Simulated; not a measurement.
# Molecular dynamics, with input and output: C$_{2}$H$_{6}$Si (part 1 of 5)

The run: molecular dynamics of C$_{2}$H$_{6}$Si, SMILES C[Si]C. Method and program: RKS B3LYP-D4/def2-SVP.

It belongs to a series of runs on one base structure; here: dynamics from the start.

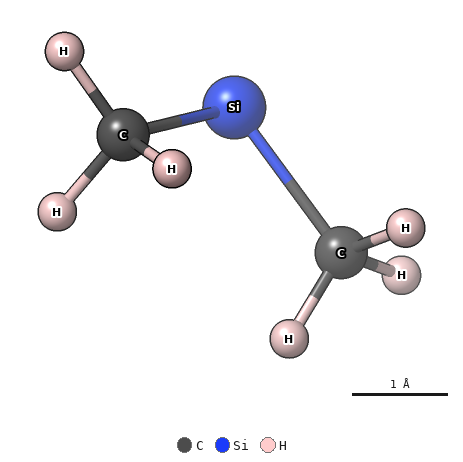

*The input geometry (ball-and-stick view, seen at a tilt).*

Bond lengths as drawn: C–H 1.10 to 1.11 Å and C–Si 1.92 Å.

## Input file
```yaml
crystal:
  periodic: [false, false, false]
  atoms:
    - { symbol: C, position_ang: [-0.529155, 1.058724, -0.81228] }
    - { symbol: Si, position_ang: [0.910596, -0.201163, -0.926195] }
    - { symbol: C, position_ang: [0.607172, -1.081596, 0.748957] }
    - { symbol: H, position_ang: [-1.453454, 0.492321, -1.051164] }
    - { symbol: H, position_ang: [-0.455351, 1.880828, -1.541158] }
    - { symbol: H, position_ang: [-0.676758, 1.478134, 0.199056] }
    - { symbol: H, position_ang: [-0.461032, -1.237947, 0.983576] }
    - { symbol: H, position_ang: [1.146554, -2.036228, 0.850325] }
    - { symbol: H, position_ang: [0.999929, -0.399372, 1.531583] }
basis:
  gaussian: { orbitals: def2-SVP }
hamiltonian:
  xc: b3lyp
  dispersion: d4
md:
  timestep: 0.25
  n_steps: 150
  ensemble: nvt_langevin
  temperature: 500.0
  initial_velocities: maxwell_boltzmann
  seed: 570225
  friction: 0.05
  temperature_schedule:
    - { n_steps: 37, end_temperature: 500.0 }
    - { n_steps: 113, end_temperature: 1000.0 }
scf:
  lower_state_search: "off"
```

Run on 1 thread of Intel Xeon (Sapphire Rapids), 64 GiB of memory available, shared host.

Run as:
```bash
dft run input.yaml --threads 1 --pin off --max-ram 2048MiB --backend cpu --events-out ev --progress --plain --runs-dir out
```

## Output
```
Engine: dft, x86_64-unknown-linux-gnu
Functional definition: B3LYP
  parameter a0 = 0.2
  parameter ax = 0.72
  parameter ac = 0.81
  exchange = (1 - a0 - ax)*slater_x + ax*b88_x + a0*exact_x
  correlation = (1 - ac)*vwn_rpa_c + ac*lyp_c
these checks for a lower state are left out or cut short: stability, starts, cluster_reference, orbital_swaps, neighbouring_geometries, increment
826 factors; integrals over basis functions are off by at most 5.4e-4 eV
mean field evaluation 1: about -10034.7628 eV, gradient 6.3e1 eV
mean field evaluation 2: about -10027.0306 eV, gradient 7.8e1 eV
mean field evaluation 4: about -10044.7424 eV, gradient 1.2e0 eV
mean field evaluation 8: about -10044.7478 eV, gradient 8.5e-3 eV
mean field -10044.74784913 eV, -369.1376748809 hartree, gradient 2.9e-6 eV, S^2 0.000000; 0 other end points of the search recorded, 0 dependent functions left out
the calculation of the forces begins
reference -10044.74806662 eV, -369.1376828734 hartree; 16, 16 occupied and 60, 60 virtual orbitals, 826 factors
md step     0: t =     0.00 fs  T =   444.4 K (target 500.0 K)  F+E_penalty+E_count = -10044.99367698 eV  E_kin = 0.517040 eV  (13 SCF iters)
these checks for a lower state are left out or cut short: stability, starts, cluster_reference, orbital_swaps, neighbouring_geometries, increment
826 factors; integrals over basis functions are off by at most 5.4e-4 eV
mean field evaluation 16: about -10044.7442 eV, gradient 5.1e-1 eV
mean field -10044.74553315 eV, -369.1375897701 hartree, gradient 8.8e-6 eV, S^2 0.000000; 0 other end points of the search recorded, 0 dependent functions left out
the calculation of the forces begins
reference -10044.74575052 eV, -369.1375977583 hartree; 16, 16 occupied and 60, 60 virtual orbitals, 826 factors
md step     1: t =     0.25 fs  T =   434.4 K (target 500.0 K)  F+E_penalty+E_count = -10044.99137999 eV  E_kin = 0.505304 eV  (16 SCF iters)
[... from here on the SCF iterations and repeated set-up lines of each step are left out, up to the last step ...]
md step     2: t =     0.50 fs  T =   460.7 K (target 500.0 K)  F+E_penalty+E_count = -10044.98436402 eV  E_kin = 0.536004 eV  (16 SCF iters)
md step     3: t =     0.75 fs  T =   441.1 K (target 500.0 K)  F+E_penalty+E_count = -10044.97283690 eV  E_kin = 0.513200 eV  (16 SCF iters)
md step     4: t =     1.00 fs  T =   416.8 K (target 500.0 K)  F+E_penalty+E_count = -10044.95868114 eV  E_kin = 0.484884 eV  (15 SCF iters)
md step     5: t =     1.25 fs  T =   390.4 K (target 500.0 K)  F+E_penalty+E_count = -10044.94266574 eV  E_kin = 0.454214 eV  (16 SCF iters)
md step     6: t =     1.50 fs  T =   330.4 K (target 500.0 K)  F+E_penalty+E_count = -10044.92650257 eV  E_kin = 0.384389 eV  (16 SCF iters)
md step     7: t =     1.75 fs  T =   325.6 K (target 500.0 K)  F+E_penalty+E_count = -10044.91063891 eV  E_kin = 0.378737 eV  (16 SCF iters)
md step     8: t =     2.00 fs  T =   303.4 K (target 500.0 K)  F+E_penalty+E_count = -10044.89437470 eV  E_kin = 0.353008 eV  (16 SCF iters)
md step     9: t =     2.25 fs  T =   306.2 K (target 500.0 K)  F+E_penalty+E_count = -10044.88048699 eV  E_kin = 0.356189 eV  (14 SCF iters)
md step    10: t =     2.50 fs  T =   283.8 K (target 500.0 K)  F+E_penalty+E_count = -10044.86882013 eV  E_kin = 0.330168 eV  (14 SCF iters)
md step    11: t =     2.75 fs  T =   242.7 K (target 500.0 K)  F+E_penalty+E_count = -10044.85883418 eV  E_kin = 0.282342 eV  (14 SCF iters)
md step    12: t =     3.00 fs  T =   271.3 K (target 500.0 K)  F+E_penalty+E_count = -10044.85078149 eV  E_kin = 0.315610 eV  (14 SCF iters)
md step    13: t =     3.25 fs  T =   308.8 K (target 500.0 K)  F+E_penalty+E_count = -10044.84641364 eV  E_kin = 0.359188 eV  (16 SCF iters)
md step    14: t =     3.50 fs  T =   320.4 K (target 500.0 K)  F+E_penalty+E_count = -10044.84552368 eV  E_kin = 0.372743 eV  (16 SCF iters)
md step    15: t =     3.75 fs  T =   277.1 K (target 500.0 K)  F+E_penalty+E_count = -10044.84455246 eV  E_kin = 0.322383 eV  (16 SCF iters)
md step    16: t =     4.00 fs  T =   246.8 K (target 500.0 K)  F+E_penalty+E_count = -10044.84040524 eV  E_kin = 0.287060 eV  (16 SCF iters)
md step    17: t =     4.25 fs  T =   272.5 K (target 500.0 K)  F+E_penalty+E_count = -10044.83289829 eV  E_kin = 0.316967 eV  (16 SCF iters)
md step    18: t =     4.50 fs  T =   299.9 K (target 500.0 K)  F+E_penalty+E_count = -10044.82210371 eV  E_kin = 0.348922 eV  (16 SCF iters)
md step    19: t =     4.75 fs  T =   315.9 K (target 500.0 K)  F+E_penalty+E_count = -10044.80642306 eV  E_kin = 0.367507 eV  (16 SCF iters)
md step    20: t =     5.00 fs  T =   344.3 K (target 500.0 K)  F+E_penalty+E_count = -10044.78547504 eV  E_kin = 0.400544 eV  (16 SCF iters)
md step    21: t =     5.25 fs  T =   290.3 K (target 500.0 K)  F+E_penalty+E_count = -10044.76119702 eV  E_kin = 0.337663 eV  (16 SCF iters)
md step    22: t =     5.50 fs  T =   307.1 K (target 500.0 K)  F+E_penalty+E_count = -10044.73654513 eV  E_kin = 0.357280 eV  (16 SCF iters)
md step    23: t =     5.75 fs  T =   343.5 K (target 500.0 K)  F+E_penalty+E_count = -10044.71132112 eV  E_kin = 0.399588 eV  (16 SCF iters)
md step    24: t =     6.00 fs  T =   341.3 K (target 500.0 K)  F+E_penalty+E_count = -10044.68568790 eV  E_kin = 0.397027 eV  (16 SCF iters)
md step    25: t =     6.25 fs  T =   304.4 K (target 500.0 K)  F+E_penalty+E_count = -10044.66265853 eV  E_kin = 0.354125 eV  (16 SCF iters)
md step    26: t =     6.50 fs  T =   270.7 K (target 500.0 K)  F+E_penalty+E_count = -10044.64447892 eV  E_kin = 0.314914 eV  (14 SCF iters)
md step    27: t =     6.75 fs  T =   236.4 K (target 500.0 K)  F+E_penalty+E_count = -10044.63269702 eV  E_kin = 0.275034 eV  (14 SCF iters)
md step    28: t =     7.00 fs  T =   238.4 K (target 500.0 K)  F+E_penalty+E_count = -10044.62986242 eV  E_kin = 0.277346 eV  (14 SCF iters)
md step    29: t =     7.25 fs  T =   266.6 K (target 500.0 K)  F+E_penalty+E_count = -10044.63351402 eV  E_kin = 0.310161 eV  (14 SCF iters)
md step    30: t =     7.50 fs  T =   256.1 K (target 500.0 K)  F+E_penalty+E_count = -10044.64016578 eV  E_kin = 0.297930 eV  (14 SCF iters)
md step    31: t =     7.75 fs  T =   276.1 K (target 500.0 K)  F+E_penalty+E_count = -10044.65109542 eV  E_kin = 0.321248 eV  (14 SCF iters)
md step    32: t =     8.00 fs  T =   278.1 K (target 500.0 K)  F+E_penalty+E_count = -10044.66548936 eV  E_kin = 0.323517 eV  (16 SCF iters)
md step    33: t =     8.25 fs  T =   326.2 K (target 500.0 K)  F+E_penalty+E_count = -10044.68096272 eV  E_kin = 0.379487 eV  (16 SCF iters)
md step    34: t =     8.50 fs  T =   334.3 K (target 500.0 K)  F+E_penalty+E_count = -10044.69612676 eV  E_kin = 0.388907 eV  (16 SCF iters)
md step    35: t =     8.75 fs  T =   321.5 K (target 500.0 K)  F+E_penalty+E_count = -10044.70868593 eV  E_kin = 0.373962 eV  (16 SCF iters)
md step    36: t =     9.00 fs  T =   311.3 K (target 500.0 K)  F+E_penalty+E_count = -10044.71588364 eV  E_kin = 0.362120 eV  (16 SCF iters)
md step    37: t =     9.25 fs  T =   338.3 K (target 500.0 K)  F+E_penalty+E_count = -10044.72049635 eV  E_kin = 0.393509 eV  (16 SCF iters)
md step    38: t =     9.50 fs  T =   322.4 K (target 502.2 K)  F+E_penalty+E_count = -10044.72303249 eV  E_kin = 0.375105 eV  (16 SCF iters)
md step    39: t =     9.75 fs  T =   336.6 K (target 506.6 K)  F+E_penalty+E_count = -10044.72308113 eV  E_kin = 0.391612 eV  (16 SCF iters)
md step    40: t =    10.00 fs  T =   326.9 K (target 511.1 K)  F+E_penalty+E_count = -10044.72229810 eV  E_kin = 0.380349 eV  (16 SCF iters)
md step    41: t =    10.25 fs  T =   351.1 K (target 515.5 K)  F+E_penalty+E_count = -10044.72009415 eV  E_kin = 0.408492 eV  (16 SCF iters)
md step    42: t =    10.50 fs  T =   330.0 K (target 519.9 K)  F+E_penalty+E_count = -10044.71681600 eV  E_kin = 0.383886 eV  (16 SCF iters)
md step    43: t =    10.75 fs  T =   338.0 K (target 524.3 K)  F+E_penalty+E_count = -10044.71195043 eV  E_kin = 0.393208 eV  (16 SCF iters)
md step    44: t =    11.00 fs  T =   371.0 K (target 528.8 K)  F+E_penalty+E_count = -10044.70451927 eV  E_kin = 0.431638 eV  (15 SCF iters)
md step    45: t =    11.25 fs  T =   400.3 K (target 533.2 K)  F+E_penalty+E_count = -10044.69366690 eV  E_kin = 0.465650 eV  (15 SCF iters)
md step    46: t =    11.50 fs  T =   387.1 K (target 537.6 K)  F+E_penalty+E_count = -10044.67948272 eV  E_kin = 0.450294 eV  (15 SCF iters)
md step    47: t =    11.75 fs  T =   414.7 K (target 542.0 K)  F+E_penalty+E_count = -10044.66400245 eV  E_kin = 0.482462 eV  (15 SCF iters)
md step    48: t =    12.00 fs  T =   412.5 K (target 546.5 K)  F+E_penalty+E_count = -10044.65031535 eV  E_kin = 0.479820 eV  (15 SCF iters)
md step    49: t =    12.25 fs  T =   471.0 K (target 550.9 K)  F+E_penalty+E_count = -10044.64259984 eV  E_kin = 0.547927 eV  (15 SCF iters)
md step    50: t =    12.50 fs  T =   481.2 K (target 555.3 K)  F+E_penalty+E_count = -10044.64323996 eV  E_kin = 0.559851 eV  (15 SCF iters)
md step    51: t =    12.75 fs  T =   486.7 K (target 559.7 K)  F+E_penalty+E_count = -10044.64959654 eV  E_kin = 0.566247 eV  (15 SCF iters)
md step    52: t =    13.00 fs  T =   507.5 K (target 564.2 K)  F+E_penalty+E_count = -10044.65737823 eV  E_kin = 0.590428 eV  (15 SCF iters)
md step    53: t =    13.25 fs  T =   579.4 K (target 568.6 K)  F+E_penalty+E_count = -10044.66346332 eV  E_kin = 0.674045 eV  (15 SCF iters)
md step    54: t =    13.50 fs  T =   569.6 K (target 573.0 K)  F+E_penalty+E_count = -10044.66899681 eV  E_kin = 0.662653 eV  (15 SCF iters)
md step    55: t =    13.75 fs  T =   550.1 K (target 577.4 K)  F+E_penalty+E_count = -10044.67458072 eV  E_kin = 0.639991 eV  (15 SCF iters)
md step    56: t =    14.00 fs  T =   552.6 K (target 581.9 K)  F+E_penalty+E_count = -10044.68234089 eV  E_kin = 0.642851 eV  (17 SCF iters)
md step    57: t =    14.25 fs  T =   501.2 K (target 586.3 K)  F+E_penalty+E_count = -10044.69213617 eV  E_kin = 0.583069 eV  (17 SCF iters)
md step    58: t =    14.50 fs  T =   465.4 K (target 590.7 K)  F+E_penalty+E_count = -10044.70262288 eV  E_kin = 0.541380 eV  (17 SCF iters)
md step    59: t =    14.75 fs  T =   459.6 K (target 595.1 K)  F+E_penalty+E_count = -10044.71608014 eV  E_kin = 0.534705 eV  (18 SCF iters)
md step    60: t =    15.00 fs  T =   428.0 K (target 599.6 K)  F+E_penalty+E_count = -10044.72788327 eV  E_kin = 0.497919 eV  (18 SCF iters)
md step    61: t =    15.25 fs  T =   411.9 K (target 604.0 K)  F+E_penalty+E_count = -10044.73609313 eV  E_kin = 0.479201 eV  (18 SCF iters)
md step    62: t =    15.50 fs  T =   403.0 K (target 608.4 K)  F+E_penalty+E_count = -10044.74443845 eV  E_kin = 0.468807 eV  (18 SCF iters)
md step    63: t =    15.75 fs  T =   407.0 K (target 612.8 K)  F+E_penalty+E_count = -10044.75266434 eV  E_kin = 0.473469 eV  (18 SCF iters)
md step    64: t =    16.00 fs  T =   409.7 K (target 617.3 K)  F+E_penalty+E_count = -10044.75660724 eV  E_kin = 0.476610 eV  (18 SCF iters)
md step    65: t =    16.25 fs  T =   377.6 K (target 621.7 K)  F+E_penalty+E_count = -10044.75358103 eV  E_kin = 0.439234 eV  (18 SCF iters)
md step    66: t =    16.50 fs  T =   355.1 K (target 626.1 K)  F+E_penalty+E_count = -10044.74278925 eV  E_kin = 0.413128 eV  (18 SCF iters)
md step    67: t =    16.75 fs  T =   329.9 K (target 630.5 K)  F+E_penalty+E_count = -10044.72863269 eV  E_kin = 0.383828 eV  (18 SCF iters)
md step    68: t =    17.00 fs  T =   322.9 K (target 635.0 K)  F+E_penalty+E_count = -10044.71565729 eV  E_kin = 0.375655 eV  (18 SCF iters)
md step    69: t =    17.25 fs  T =   343.1 K (target 639.4 K)  F+E_penalty+E_count = -10044.70484911 eV  E_kin = 0.399198 eV  (18 SCF iters)
md step    70: t =    17.50 fs  T =   338.9 K (target 643.8 K)  F+E_penalty+E_count = -10044.69466057 eV  E_kin = 0.394260 eV  (18 SCF iters)
md step    71: t =    17.75 fs  T =   317.4 K (target 648.2 K)  F+E_penalty+E_count = -10044.68326701 eV  E_kin = 0.369300 eV  (18 SCF iters)
md step    72: t =    18.00 fs  T =   299.4 K (target 652.7 K)  F+E_penalty+E_count = -10044.66820134 eV  E_kin = 0.348250 eV  (18 SCF iters)
md step    73: t =    18.25 fs  T =   277.5 K (target 657.1 K)  F+E_penalty+E_count = -10044.65186485 eV  E_kin = 0.322868 eV  (18 SCF iters)
md step    74: t =    18.50 fs  T =   284.9 K (target 661.5 K)  F+E_penalty+E_count = -10044.63532771 eV  E_kin = 0.331450 eV  (18 SCF iters)
md step    75: t =    18.75 fs  T =   335.5 K (target 665.9 K)  F+E_penalty+E_count = -10044.61886407 eV  E_kin = 0.390297 eV  (18 SCF iters)
md step    76: t =    19.00 fs  T =   328.2 K (target 670.4 K)  F+E_penalty+E_count = -10044.60561207 eV  E_kin = 0.381750 eV  (18 SCF iters)
md step    77: t =    19.25 fs  T =   342.2 K (target 674.8 K)  F+E_penalty+E_count = -10044.59448345 eV  E_kin = 0.398068 eV  (16 SCF iters)
md step    78: t =    19.50 fs  T =   310.3 K (target 679.2 K)  F+E_penalty+E_count = -10044.58634447 eV  E_kin = 0.361033 eV  (15 SCF iters)
md step    79: t =    19.75 fs  T =   340.8 K (target 683.6 K)  F+E_penalty+E_count = -10044.58236513 eV  E_kin = 0.396468 eV  (15 SCF iters)
md step    80: t =    20.00 fs  T =   372.0 K (target 688.1 K)  F+E_penalty+E_count = -10044.58049375 eV  E_kin = 0.432710 eV  (15 SCF iters)
md step    81: t =    20.25 fs  T =   364.9 K (target 692.5 K)  F+E_penalty+E_count = -10044.58197009 eV  E_kin = 0.424509 eV  (15 SCF iters)
md step    82: t =    20.50 fs  T =   392.2 K (target 696.9 K)  F+E_penalty+E_count = -10044.58792343 eV  E_kin = 0.456219 eV  (16 SCF iters)
md step    83: t =    20.75 fs  T =   500.8 K (target 701.3 K)  F+E_penalty+E_count = -10044.59640109 eV  E_kin = 0.582656 eV  (16 SCF iters)
md step    84: t =    21.00 fs  T =   512.1 K (target 705.8 K)  F+E_penalty+E_count = -10044.60537151 eV  E_kin = 0.595725 eV  (16 SCF iters)
md step    85: t =    21.25 fs  T =   509.7 K (target 710.2 K)  F+E_penalty+E_count = -10044.61392478 eV  E_kin = 0.592938 eV  (16 SCF iters)
md step    86: t =    21.50 fs  T =   529.2 K (target 714.6 K)  F+E_penalty+E_count = -10044.62239020 eV  E_kin = 0.615613 eV  (16 SCF iters)
md step    87: t =    21.75 fs  T =   496.6 K (target 719.0 K)  F+E_penalty+E_count = -10044.63012846 eV  E_kin = 0.577765 eV  (16 SCF iters)
md step    88: t =    22.00 fs  T =   460.3 K (target 723.5 K)  F+E_penalty+E_count = -10044.63726273 eV  E_kin = 0.535443 eV  (16 SCF iters)
md step    89: t =    22.25 fs  T =   476.5 K (target 727.9 K)  F+E_penalty+E_count = -10044.64149872 eV  E_kin = 0.554299 eV  (16 SCF iters)
md step    90: t =    22.50 fs  T =   449.4 K (target 732.3 K)  F+E_penalty+E_count = -10044.64106923 eV  E_kin = 0.522763 eV  (16 SCF iters)
md step    91: t =    22.75 fs  T =   494.8 K (target 736.7 K)  F+E_penalty+E_count = -10044.63925504 eV  E_kin = 0.575604 eV  (16 SCF iters)
md step    92: t =    23.00 fs  T =   579.5 K (target 741.2 K)  F+E_penalty+E_count = -10044.63351011 eV  E_kin = 0.674190 eV  (16 SCF iters)
md step    93: t =    23.25 fs  T =   552.6 K (target 745.6 K)  F+E_penalty+E_count = -10044.62227111 eV  E_kin = 0.642901 eV  (16 SCF iters)
md step    94: t =    23.50 fs  T =   575.9 K (target 750.0 K)  F+E_penalty+E_count = -10044.60829444 eV  E_kin = 0.669961 eV  (16 SCF iters)
md step    95: t =    23.75 fs  T =   617.2 K (target 754.4 K)  F+E_penalty+E_count = -10044.59086138 eV  E_kin = 0.717974 eV  (16 SCF iters)
md step    96: t =    24.00 fs  T =   673.7 K (target 758.8 K)  F+E_penalty+E_count = -10044.57292590 eV  E_kin = 0.783755 eV  (16 SCF iters)
md step    97: t =    24.25 fs  T =   604.6 K (target 763.3 K)  F+E_penalty+E_count = -10044.55882772 eV  E_kin = 0.703354 eV  (16 SCF iters)
md step    98: t =    24.50 fs  T =   628.1 K (target 767.7 K)  F+E_penalty+E_count = -10044.55152389 eV  E_kin = 0.730670 eV  (18 SCF iters)
md step    99: t =    24.75 fs  T =   658.6 K (target 772.1 K)  F+E_penalty+E_count = -10044.55110323 eV  E_kin = 0.766196 eV  (18 SCF iters)
md step   100: t =    25.00 fs  T =   640.3 K (target 776.5 K)  F+E_penalty+E_count = -10044.55418190 eV  E_kin = 0.744925 eV  (18 SCF iters)
md step   101: t =    25.25 fs  T =   638.5 K (target 781.0 K)  F+E_penalty+E_count = -10044.55936537 eV  E_kin = 0.742842 eV  (18 SCF iters)
md step   102: t =    25.50 fs  T =   629.3 K (target 785.4 K)  F+E_penalty+E_count = -10044.57040413 eV  E_kin = 0.732059 eV  (18 SCF iters)
md step   103: t =    25.75 fs  T =   690.2 K (target 789.8 K)  F+E_penalty+E_count = -10044.58980044 eV  E_kin = 0.802886 eV  (17 SCF iters)
md step   104: t =    26.00 fs  T =   651.8 K (target 794.2 K)  F+E_penalty+E_count = -10044.61269896 eV  E_kin = 0.758286 eV  (17 SCF iters)
md step   105: t =    26.25 fs  T =   626.2 K (target 798.7 K)  F+E_penalty+E_count = -10044.63590112 eV  E_kin = 0.728501 eV  (17 SCF iters)
md step   106: t =    26.50 fs  T =   628.3 K (target 803.1 K)  F+E_penalty+E_count = -10044.65696040 eV  E_kin = 0.730939 eV  (17 SCF iters)
```

Run time: the B3LYP-D4/def2-SVP dynamics run behind this (9 atoms in its input) took 3.3 min (wall time) on one thread of Intel Xeon Platinum 8488C (Sapphire Rapids). The machine was shared, so the time is rough. The program was a development build.
